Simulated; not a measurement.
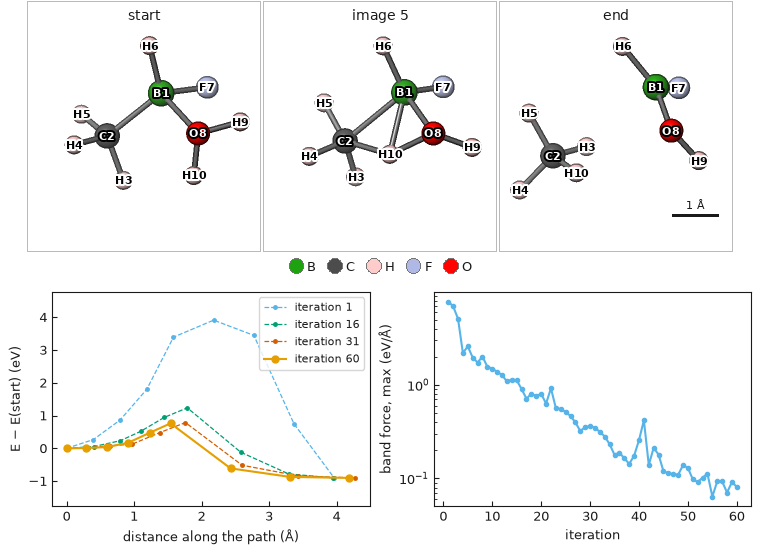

A nudged-elastic-band calculation for CH₆BFO. Images are numbered from 0 (start) to 8 (end). The plot follows the band through its iterations. A ball-and-stick model, seen at a tilt.

These are results of an electronic-structure code, RKS LDA/def2-SVP, not measurements. Settings: 7 movable images; climbing image from the first iteration; force threshold 0.03 eV/Å; iteration limit 60; optimiser FIRE; starting path through a guess of the saddle point.

How did the profile develop, and is the result final?

Answer. The result isn't final. The band hadn't converged when the run stopped after 60 iterations. The largest component of the band force went from 7.8 to 0.081 eV/Å. The barrier read from it is provisional, though the highest image hardly moved in the last two iterations. The first iteration put the highest image at 3.91 eV. Forward barrier 0.76 eV, backward barrier 1.66 eV, with image 5 at the top; the reaction energy is −0.90 eV.

Cost: 4.3 min on 2 threads of Arm Neoverse V2 (shared host), peak memory 0.11 GiB.
